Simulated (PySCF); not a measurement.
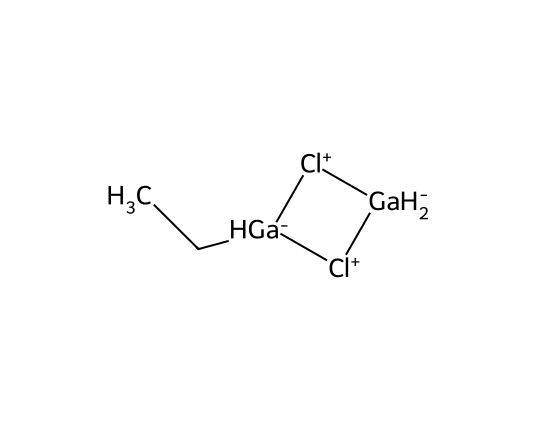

Question: Give its SMILES.

Answer: C[CH2][GaH-]1[Cl+][GaH2-][Cl+]1

Question: Give the formula, hydrogens included.

Answer: C2H8Cl2Ga2.

The parts below concern this one geometry. Atoms keep their numbers from picture to picture. Computed geometry: GFN2-xTB optimisation. No frequency run is at hand to confirm it as a minimum.

**Shape**

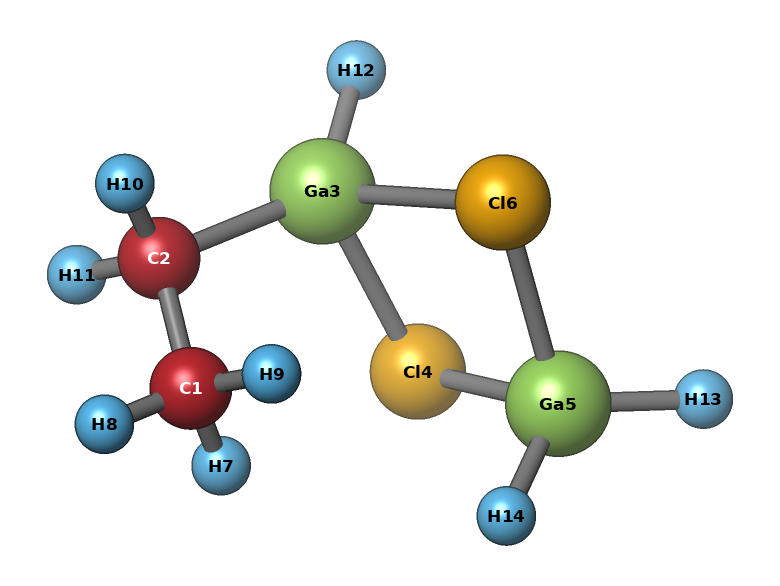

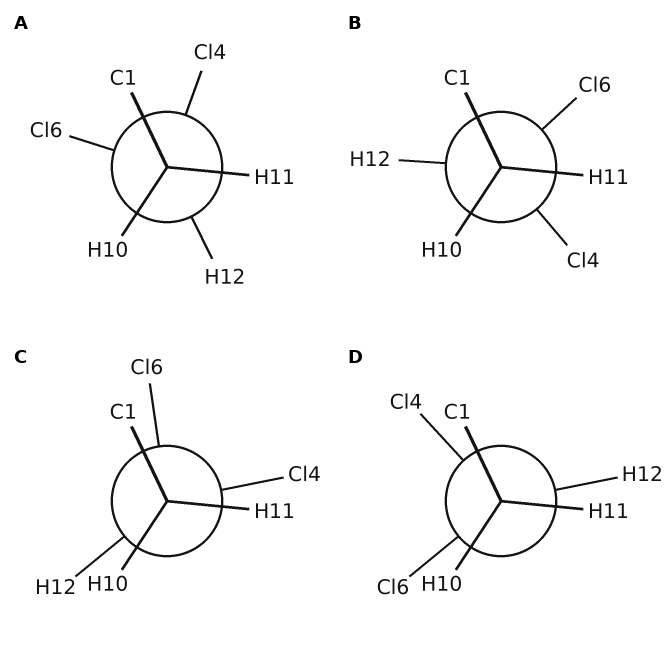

Depth is shown by fading: the farther an atom, the more it takes the colour of the background. Bonds that would overlap in a projection are set slightly apart. No frequency run is at hand to confirm it as a minimum.

Question: Which Newman projection shows the view along C2–Ga3, with C2 in front?

Answer: A. The torsion angle C1–C2–Ga3–Cl4 is 45°, synclinal (gauche).

**Quadrupole coupling**

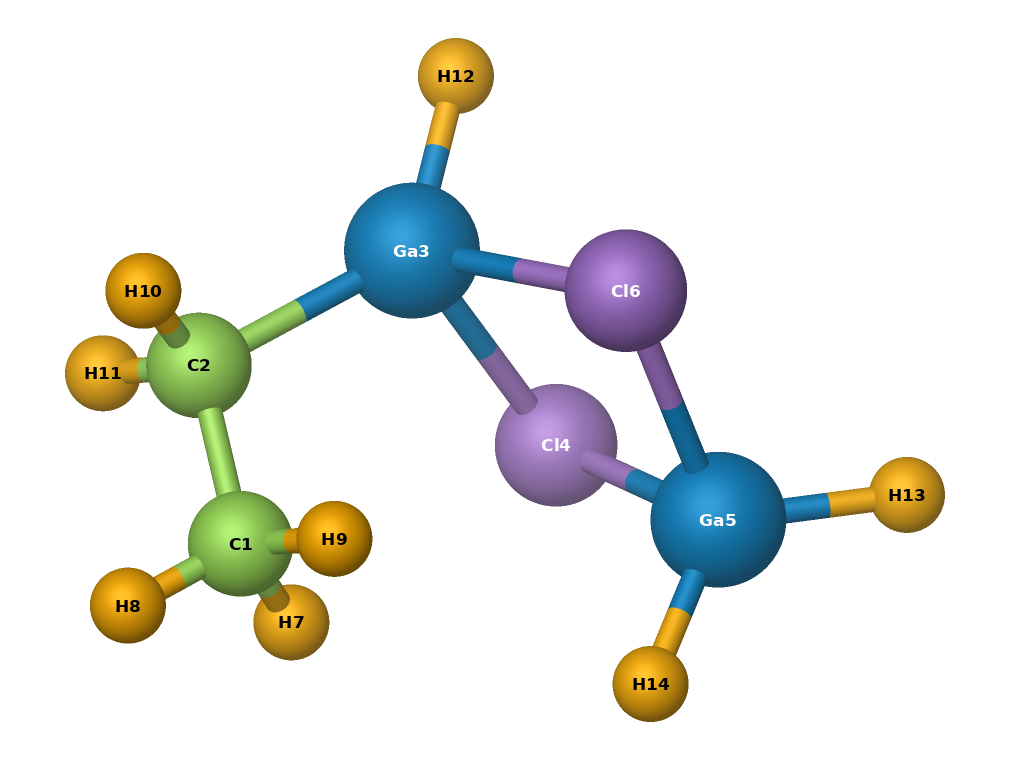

No frequency run is at hand to confirm it as a minimum. Electric field gradients from the ground-state density, PBE0/pcSseg-1 (PySCF 2.14.0), non-relativistic apart from any core potentials.

Give the largest field-gradient component, the quadrupole coupling constant and the asymmetry for 69Ga at Ga3 (Q = 171 mb), 35Cl at Cl4 (Q = −81.7 mb), 69Ga at Ga5 (Q = 171 mb), 35Cl at Cl6 (Q = −81.7 mb).

```csv
atom,V_zz (a.u.),e²qQ/h (MHz),η
Ga3,−2.919,−117.3,0.40
Cl4,−1.402,26.9,0.40
Ga5,−2.682,−107.7,0.57
Cl6,−1.400,26.9,0.40
```

**Electronic properties**

No frequency run is at hand to confirm it as a minimum. Properties computed with PBE0/pcSseg-1, gas phase (PySCF 2.14.0).

Question: Give the HOMO energy (Kohn–Sham orbital) at this level.

Answer: −7.91 eV.

Question: Estimate the dipole moment.

Answer: 1.58 D.

Question: Estimate the HOMO–LUMO gap.

Answer: 7.25 eV.

**NMR shielding**

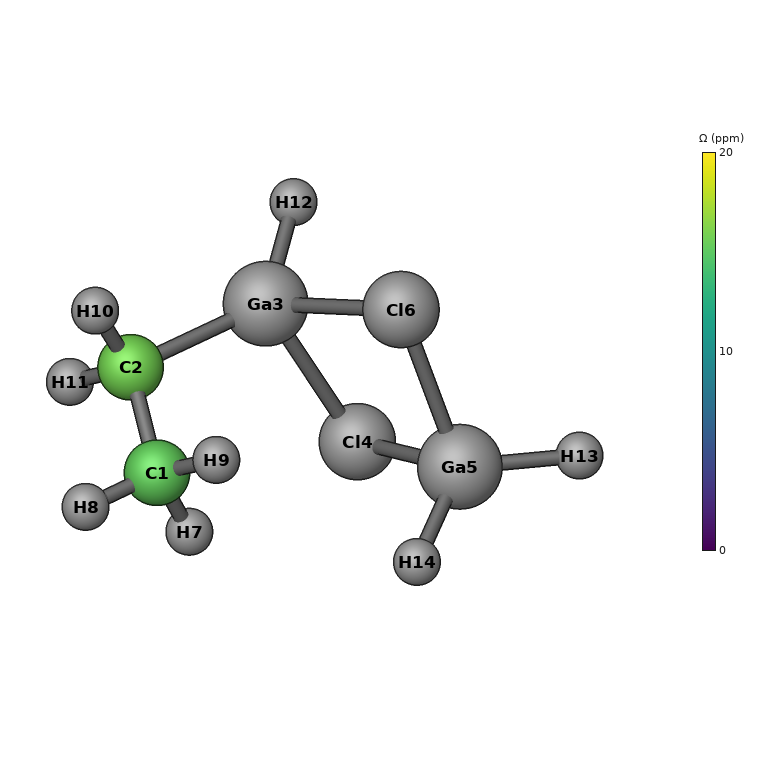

The C atoms are coloured by the span of their shielding tensor. No frequency run is at hand to confirm it as a minimum. Level of theory: GIAO PBE0/pcSseg-1 NMR shielding, non-relativistic, gas phase (PySCF 2.14.0). Principal shieldings σ11 ≤ σ22 ≤ σ33, span Ω = σ33 − σ11, skew κ = 3(σiso − σ22)/Ω.

Give the shielding tensors of the C atoms.

| atom | σ11 | σ22 | σ33 | σiso | Ω | κ |
| --- | --- | --- | --- | --- | --- | --- |
| C1 | 168.7 | 172.2 | 183.9 | 174.9 | 15.2 | 0.54 |
| C2 | 163.0 | 164.6 | 178.8 | 168.8 | 15.8 | 0.80 |

Shieldings and span in ppm.

The geometry is semi-empirical. Around Ga such bond lengths and angles can be off by a tenth of an ångström or more and by several degrees, and values that hang on the shape move with them.

Time and hardware: the PBE0/pcSseg-1 NMR shielding run behind this (14 atoms in its input) took 36 s of wall time on one thread (processor not recorded).
